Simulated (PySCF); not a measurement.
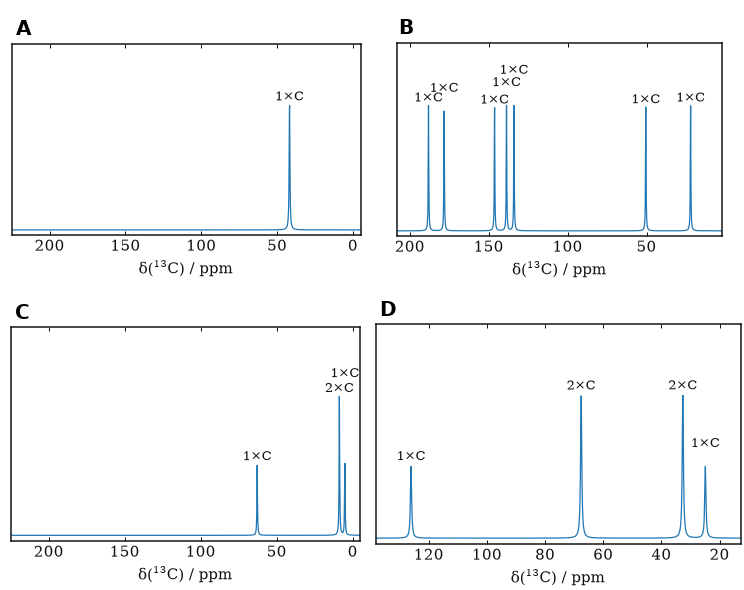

GIAO shifts, PBE0/pcSseg-1 in PySCF, at a GFN2-xTB geometry (no frequency check), against TMS for ¹³C computed at the same level. Gas phase, fully decoupled, line heights follow the number of nuclei, widths are arbitrary (no quadrupolar broadening); values of one conformer, averaged over methyl-type rotors and exact or near symmetry; other conformers aren't averaged in.

> Pair each panel with its molecule.
1. C₆H₉NO, SMILES N#CC1CCOCC1
2. CH₁₀B₂N₂, SMILES C[NH+]1[BH2-][NH2+][BH2-]1
3. C₄H₉BO, SMILES COBC1CC1
4. C₇H₈O, SMILES C=C(C)C1=CC(=O)C1

A: 2 (41.8 (1 C) ppm)
B: 4 (188.2 (1 C), 178.3 (1 C), 146.3 (1 C), 138.7 (1 C), 134.0 (1 C), 50.4 (1 C), 22.1 (1 C) ppm)
C: 3 (62.8 (1 C), 8.8 (2 C), 5.2 (1 C) ppm)
D: 1 (126.1 (1 C), 67.6 (2 C), 32.6 (2 C), 24.9 (1 C) ppm)

Limits of at least one run: the tight-binding geometry is rougher than a DFT one and adds to the error.

Run times: 4 timed runs behind this (PBE0/pcSseg-1 NMR shielding; inputs of 15 to 17 atoms) took 13 to 30 s of wall time each, on one thread of various AMD EPYC, Arm Neoverse and Intel Xeon processors. The hosts were shared with other jobs, which can slow a run.
